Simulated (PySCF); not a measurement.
# NMR shielding calculation, with input and output: C$_{3}$H$_{4}$FN$_{3}$

- system: C$_{3}$H$_{4}$FN$_{3}$, SMILES FCc1nc[nH]n1
- method: GIAO HF/IGLO-II NMR shielding, non-relativistic, gas phase (PySCF 2.14.0)

The geometry comes from this level: GFN2-xTB. It belongs to a series of runs on one base structure; here: HF/IGLO-II; damp 0.1. Figures and captions count atoms from 1; the log counts them from 0 in places.

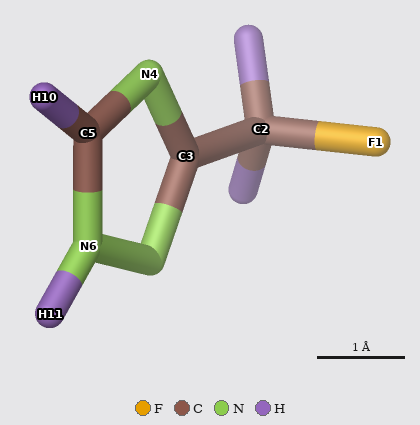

Fig. 1: The input geometry (stick view, seen at an oblique angle; atoms are numbered from 1 in the order of the input).

**Input file**
```
{"job": {"kind": "nmr", "xc": "HF", "basis": "IGLO-II", "pop": false, "scf": {"damp": 0.1}}, "charge": 0, "multiplicity": 1}
F     -2.402704     0.637398     0.887428
C     -1.828242    -0.166964    -0.070432
C     -0.346018    -0.041535    -0.044027
N      0.451760    -0.865941     0.676337
C      1.657209    -0.420304     0.440926
N      1.597102     0.633976    -0.395777
N      0.322682     0.876761    -0.708716
H     -2.223547     0.160484    -1.036298
H     -2.120896    -1.195260     0.159495
H      2.563913    -0.823188     0.841325
H      2.334165     1.207242    -0.776224
```

The first line tells a small driver script what to run in PySCF; the rest is the geometry in Å.

Launch command:
```bash
OMP_NUM_THREADS=1 python <driver script> task.json out
```

**What the program printed**
```
damping 0.10 in the first 6 cycles
final grid: 99696 points
cycle   1  E = -378.6355057830  dE =  2.075e+00  |g| = 7.689e-01  |ddm| = 2.757e+00
cycle   2  E = -378.7577807106  dE = -1.223e-01  |g| = 3.669e-01  |ddm| = 6.580e-01
cycle   3  E = -378.7772026337  dE = -1.942e-02  |g| = 1.810e-01  |ddm| = 3.123e-01
cycle   4  E = -378.7816051902  dE = -4.403e-03  |g| = 9.898e-02  |ddm| = 1.326e-01
cycle   5  E = -378.7827900654  dE = -1.185e-03  |g| = 5.372e-02  |ddm| = 8.519e-02
cycle   6  E = -378.7830320930  dE = -2.420e-04  |g| = 4.153e-02  |ddm| = 4.907e-02
cycle   7  E = -378.7831528718  dE = -1.208e-04  |g| = 3.190e-02  |ddm| = 4.145e-02
cycle   8  E = -378.7833483448  dE = -1.955e-04  |g| = 2.208e-03  |ddm| = 1.833e-02
cycle   9  E = -378.7833503104  dE = -1.966e-06  |g| = 1.178e-03  |ddm| = 1.975e-03
cycle  10  E = -378.7833516277  dE = -1.317e-06  |g| = 2.282e-04  |ddm| = 2.997e-03
cycle  11  E = -378.7833516841  dE = -5.639e-08  |g| = 1.161e-04  |ddm| = 5.627e-04
cycle  12  E = -378.7833516901  dE = -5.984e-09  |g| = 2.624e-05  |ddm| = 1.854e-04
cycle  13  E = -378.7833516906  dE = -4.941e-10  |g| = 1.132e-05  |ddm| = 4.849e-05
converged SCF energy = -378.7833516906

GIAO shielding tensors (ppm)
atom      isotropic    diamagn.    paramagn.     s11        s22        s33       span
  0 F      437.734     470.016     -32.281    409.880    413.411    489.912     80.033
  1 C      122.288     232.322    -110.034    101.361    102.838    162.664     61.303
  2 C       27.197     252.259    -225.062    -65.832     23.670    123.754    189.586
  3 N      -19.072     322.279    -341.351   -208.084    -91.370    242.237    450.321
  4 C       43.701     255.193    -211.493    -37.962     35.701    133.363    171.325
  5 N       55.202     326.011    -270.809    -79.246     91.652    153.200    232.446
  6 N      -70.241     322.208    -392.449   -331.769    -74.618    195.665    527.434
  7 H       27.082      28.554      -1.472     23.656     26.897     30.692      7.036
  8 H       27.011      28.442      -1.431     23.489     26.759     30.787      7.298
  9 H       24.432      30.441      -6.010     21.516     25.084     26.695      5.179
 10 H       22.399      31.597      -9.198     17.588     23.279     26.329      8.741
```

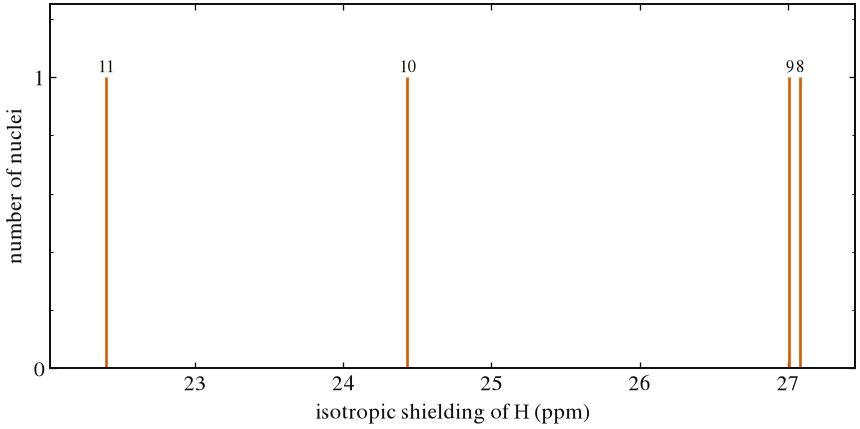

Fig. 2: Isotropic shieldings of the hydrogen nuclei in this fixed geometry, labelled by atom number; shielding grows to the right, so chemical shift grows to the left. The least shielded is H11 (22.4 ppm), the most shielded H8 (27.1 ppm).

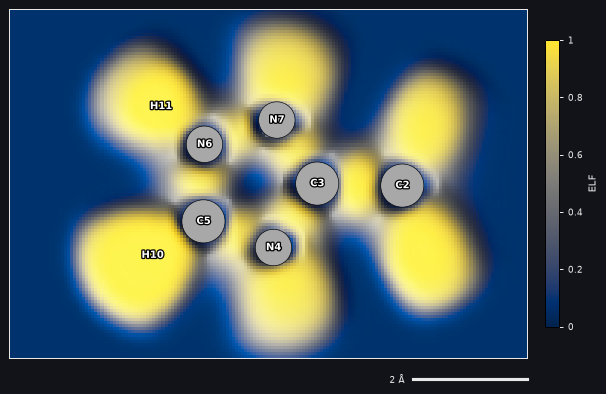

Fig. 3: ELF on the plane of atoms C5, N6 and N7. Grey discs, where drawn, cover atomic cores. Atoms in the plane: C, N and H. C–N (1.31 Å): the ELF peaks at about 0.95 between the atoms; a double or triple bond. N–N (1.33 Å): the ELF peaks at about 0.90 between the atoms, as expected for localised, shared-pair bonding. N–H (1.01 Å): the ELF climbs to about 1 towards the hydrogen, as it does in any bond to H (a covalent bond by its length). C–N (1.35 Å): the ELF peaks at about 0.95 between the atoms (localised, shared-pair bonding).

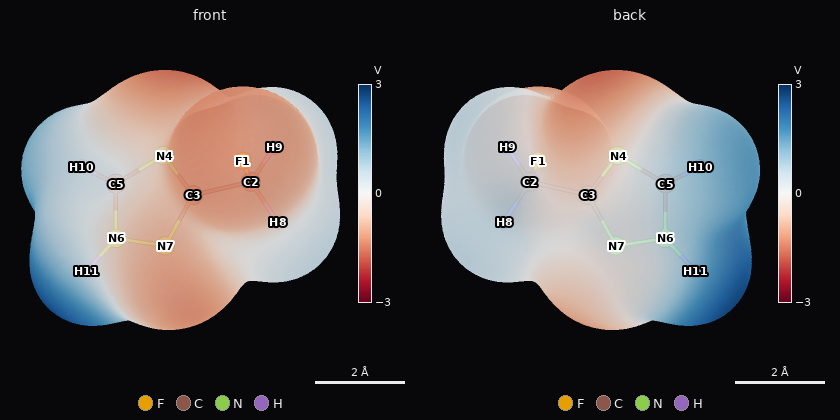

Fig. 4: The electrostatic potential painted on the density surface at 0.001 e/bohr³, seen at a tilt and from behind; red is negative and blue positive. Its dipole moment is 4.31 D.

**Key numbers**

```csv
quantity,value
outcome,converged
total energy,−378.783352 hartree
HOMO,−10.46 eV
LUMO,3.57 eV
dipole moment,4.31 D
"isotropic shielding, F",437.7 ppm
"isotropic shielding, C",27.2 to 122.3 ppm
"isotropic shielding, N",−70.2 to 55.2 ppm
"isotropic shielding, H",22.4 to 27.1 ppm
hardware,"1 CPU thread, shared host"
wall time,15 s
peak memory,0.69 GiB
```

Settings chosen away from the usual ones: HF/IGLO-II; damp 0.1.

Hardware: one thread of Intel Xeon at 2.7 GHz. The machine was shared with other jobs.
